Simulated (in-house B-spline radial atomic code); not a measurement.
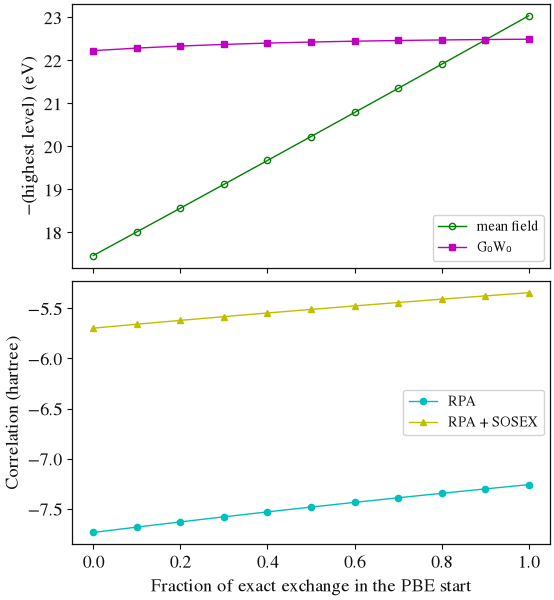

G₀W₀ and RPA for Fr⁺ ([Xe] 4f¹⁴ 5d¹⁰ 6s² 6p⁶) as exact exchange is mixed into the PBE start. All-electron spherical atom, scalar X2C, no spin-orbit coupling, Breit or QED terms; computed with a B-spline radial code.

Question: How do the results depend on the fraction of exact exchange?

Answer: The mean-field binding energy of 6p runs from 17.46 eV at fraction 0 to 23.04 eV at 1, the G₀W₀ value only from 22.23 to 22.49 eV. The correction vanishes near a fraction of 0.90. The RPA correlation energy goes from −7.74 to −7.26 hartree, and with SOSEX from −5.70 to −5.34.

Caveat: relativistic terms absent here (spin-orbit coupling, Breit, QED) can be large for so heavy or highly charged an atom or ion.

Timing: 8 timed runs behind this needed 9.7 to 11 s of wall time each (median 10 s), on one thread (processor not recorded).
